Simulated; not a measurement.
A series of calculations on CH$_{5}$BN

**1. Relaxation**

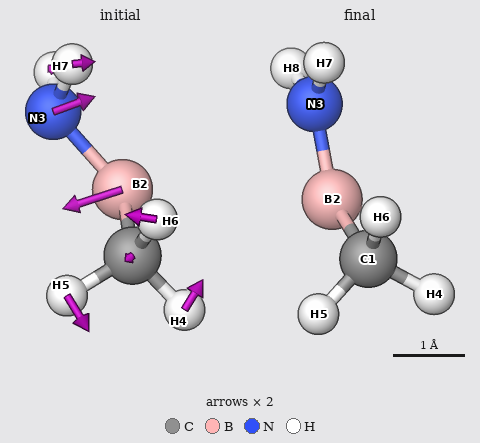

The structure of CH₅BN (multiplicity 2) before (left) and after (right) a relaxation, at one scale. The purple arrows give the displacements, 2 times their true length.

Style: ball-and-stick. Shown from a free direction.

The run was meant to prepare an end point of a later path (torsion) calculation, from a guessed geometry; whether the relaxed structure still is that end point isn't judged here.

These are results of an electronic-structure code, UKS CAM-B3LYP-D4/6-31G*, not measurements.

Input file:
```yaml
crystal:
  periodic: [false, false, false]
  atoms:
    - { symbol: C, position_ang: [-0.6976, 0.7373, -0.4413] }
    - { symbol: B, position_ang: [-0.2904, -0.7068, -0.1428] }
    - { symbol: "N", position_ang: [1.0919, -0.9823, 0.3357] }
    - { symbol: H, position_ang: [-1.7259, 0.7879, -0.8027] }
    - { symbol: H, position_ang: [-0.0979, 1.2053, -1.2635] }
    - { symbol: H, position_ang: [-0.6632, 1.4134, 0.4651] }
    - { symbol: H, position_ang: [1.2501, -0.5161, 1.2834] }
    - { symbol: H, position_ang: [1.2249, -1.9958, 0.5104] }
magnetization:
  spin_polarized: true
  initial_magnetization: 1
basis:
  gaussian: { orbitals: "6-31G*" }
hamiltonian:
  xc: cam_b3lyp
  dispersion: d4
relax:
  f_tol: 0.015
  max_steps: 40
```

Run as
```bash
dft run input.yaml --threads 1 --pin off --max-ram 2048MiB --backend cpu --events-out ev --progress --plain --runs-dir out
```

Question: What changed between the two?

Answer: B2 moves most after the best rigid fit: 0.46 Å. By element the largest moves are B 0.46 Å, N 0.33 Å, H 0.31 Å, C 0.08 Å. Some distances before and after: B2–N3 1.488 → 1.385 Å, N3–H7 1.068 → 1.016 Å, C1–B2 1.530 → 1.568 Å, C1–H6 1.131 → 1.100 Å. Bond angles that change, for instance: B2–N3–H7 110.0° → 123.2°, B2–N3–H8 110.7° → 123.6°, H7–N3–H8 105.0° → 113.2°. Among other motions, groups turn about C1–B2 by about 60°. Over 9 accepted moves (11 points after the start) the energy falls by 15.4 kcal/mol. Largest force component: 3 eV/Å at the start, 0.005 eV/Å at the end. The line search rejected the trial steps at points 5, 6 of the run, counted from 0. The forces were under the threshold at step 8 (counted from 0), but the run went on from there.

**2. Relaxation**

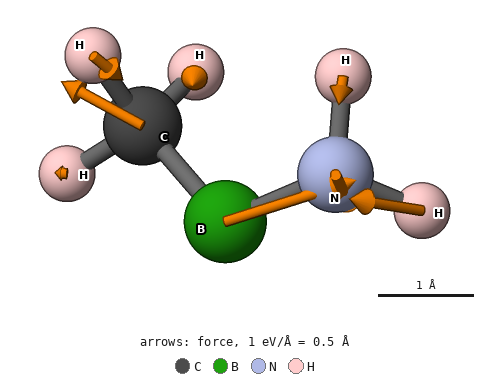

Starting geometry of CH$_{5}$BN (multiplicity 2) with the computed forces as orange arrows. Style: ball-and-stick. Shown at a tilt.

The run was meant to prepare an end point of a later path (torsion) calculation, from a guessed geometry; whether the relaxed structure still is that end point isn't judged here.

Level of theory: UKS CAM-B3LYP-D4/6-31G*. (collinear spin; force threshold 0.015 eV/Å; at most 40 steps)

> Is this structure relaxed? If not, where do the atoms go?

It isn't relaxed: the largest force vector, on the B atom, is 3.18 eV/Å. The final displacements follow the starting forces only in part (cosine between the two patterns 0.30). The B atom moves most after the best rigid fit: 0.70 Å. Largest moves by element: B 0.70 Å, H 0.63 Å, N 0.24 Å, C 0.14 Å. Near-neighbour distances that change, for instance: B–N 1.488 → 1.385 Å, H–N 1.068 → 1.010 Å, B–C 1.530 → 1.568 Å, C–H 1.131 → 1.100 Å. Bond angles that change, for instance: B–N–H 110.0° → 123.5°, B–N–H 110.7° → 123.2°, H–N–H 105.0° → 113.2°. Among other motions, groups turn about B–C by about 60°. The energy falls by 75.3 kJ/mol in 11 geometry steps. Largest force component: 3 eV/Å at the start, 0.0082 eV/Å at the end.

**3. Path**

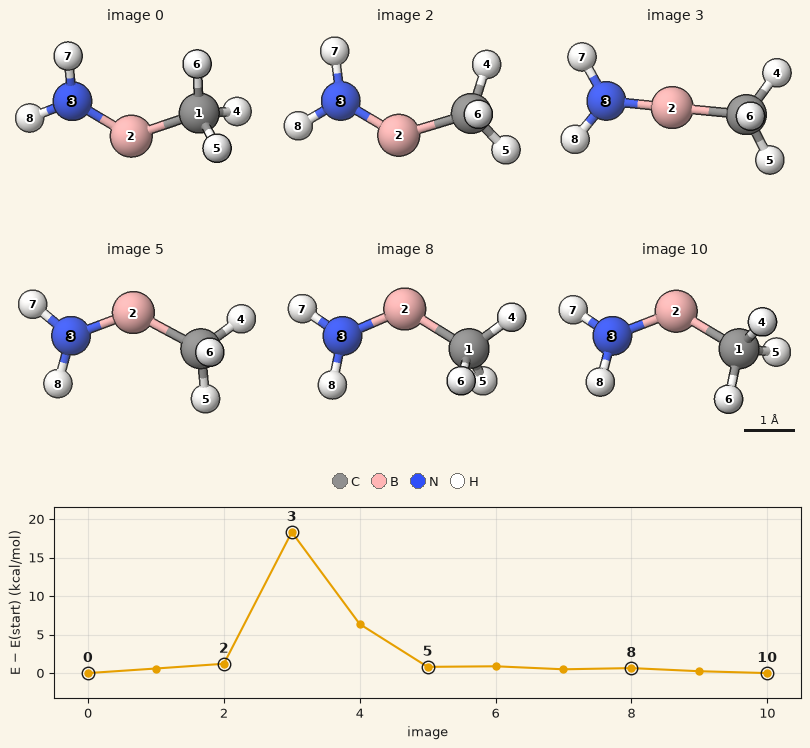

A nudged-elastic-band calculation for CH₅BN (multiplicity 2). Images are numbered from 0 (start) to 10 (end). Style: ball-and-stick. Shown at a tilt.

These are results of an electronic-structure code, UKS CAM-B3LYP-D4/6-31G*, not measurements. Settings: 9 movable images; climbing image; force threshold 0.05 eV/Å; iteration limit 60; starting path through a guess of the saddle point.

Q: Describe the mechanism and the energy profile.

A: The two ends have the same energy, and the highest point, image 3, lies 18.3 kcal/mol above the start. The motion is an in-plane inversion: the angle C1–B2–N3 opens from 126° to 179° on the way and closes on the other side (126° at the end). No bond forms or breaks between the ends. Bond angles that change up to the highest image, for instance: C1–B2–N3 126.2° → 178.9°, B2–C1–H6 113.3° → 106.9°. The band converged in 47 iterations. The largest component of the band force went from 290 to 0.048 eV/Å. The climbing image converged on the top of the path. Its vibrational analysis gives one imaginary mode (600i cm⁻¹), as a transition state must have.

Wall times: CAM-B3LYP-D4/6-31G* relaxation (2 runs, 8 atoms), 29 to 30 s each; CAM-B3LYP-D4/6-31G* vibrational analysis, 70 s; CAM-B3LYP-D4/6-31G* path search (8 atoms), 15 min. They ran on one thread of Arm Neoverse V2. The times give a sense of scale, and aren't a controlled comparison. The hosts were shared, so the times are rough. The program was a development build.
